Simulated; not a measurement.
ClNSi2

Input file:

```
crystal:
  periodic: [false, false, false]
  atoms:
    - symbol: Cl
      position_ang: [-1.712500, 0.898125, 0.891680]
    - symbol: "N"
      position_ang: [0.730663, -0.421262, -0.141457]
    - symbol: Si
      position_ang: [0.349990, 1.136228, 0.476495]
    - symbol: Si
      position_ang: [1.281807, -1.785490, -0.735299]
basis:
  gaussian:
    orbitals: def2-TZVPD
total_charge: 0
hamiltonian:
  xc: {name: PBE0}
output: {forces: true, orbitals: {seedname: orbitals}}
```

Launched as:

```sh
dft run input.yaml --threads 1 --pin off --max-ram 2610MiB --events-out events.jsonl --progress --plain --runs-dir runs
```

Geometry: PBE0-D3(BJ)/def2-SVP.

Theory: isolated molecule in a Gaussian basis; Kohn-Sham density functional theory, functional PBE0.

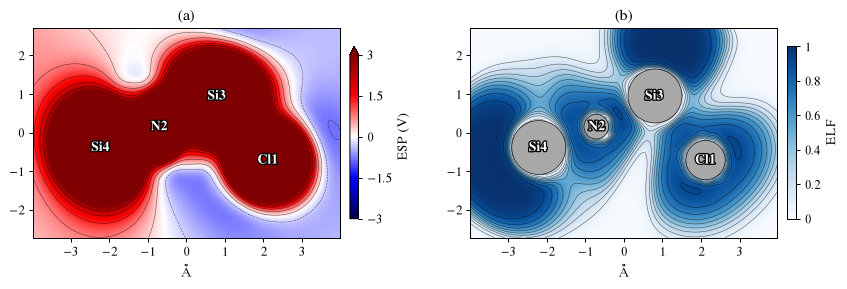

Figure 1. (a) molecular electrostatic potential; (b) ELF on the molecular plane. Grey discs cover the atomic cores in the ELF map.

### Describe what can be read from this map.

The section cuts through Cl, N and Si sites.
Si–N (1.59 Å): the ELF peaks at about 0.85 between the atoms; a polar covalent bond.
Si–Cl (2.12 Å): the ELF peaks at about 0.85 between the atoms: a shared but strongly polarised pair.
Si–N (1.72 Å): the ELF peaks at about 0.90 between the atoms; a shared but strongly polarised pair.
The ELF also peaks beside Cl1, Si4 and Si3, away from the bonds: lone-pair regions.
In this plane, outside the dense part of the molecule, the potential is most negative (−0.8 V) near Cl1.

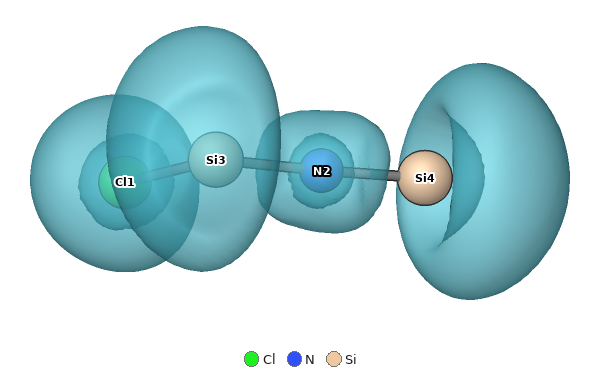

Figure 2. Isosurface of the electron localisation function at 0.75 (cyan), seen from one side. Core shells and regions of very low density are left out.

### Identify the bonds, lone pairs and shells in this picture.

The surface consists of one region on Cl in which the atom's valence shell and bonds are merged, one region on N in which the atom's valence shell and bonds are merged and two lobes on Si, pointing away from the bonds (lone pairs).

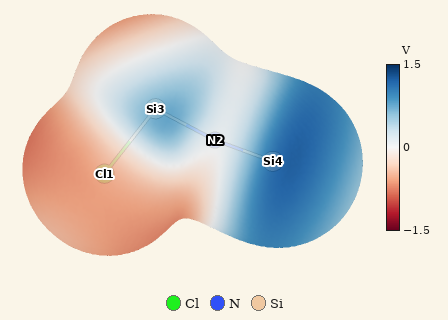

Figure 3. The molecular electrostatic potential painted on the density surface at 0.001 e/bohr³, seen across its widest extent; the colour scale runs from red (negative) to blue (positive).

### Which sites attract a positive test charge, and which a negative one?

A positive charge is drawn to the negative regions and a negative charge to the positive ones. The most negative region (about −0.8 V, or −18 kcal/mol for a unit charge) lies over Cl1, the most positive (about +1.2 V, or +28 kcal/mol for a unit charge) over Si4.

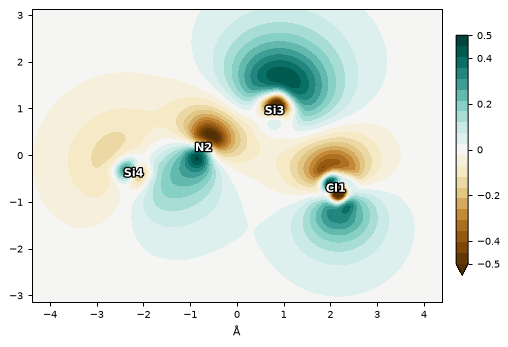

Figure 4. The HOMO on the molecular plane (values in Å⁻³ᐟ²; the overall sign is arbitrary).

### What is the character of this orbital?

It lies mainly on Si3 (about 60 %), Cl1 (about 20 %), N2 (about 10 %) and Si4 (about 10 %); it is symmetric in the molecular plane (an in-plane orbital: σ, lone-pair or in-plane π type). Its energy is −6.85 eV.

Time and hardware: the run behind this (4 atoms in its input) needed 6.9 s (wall time) on one thread of Arm Neoverse V1. The host was shared with other jobs. The program was a development build.
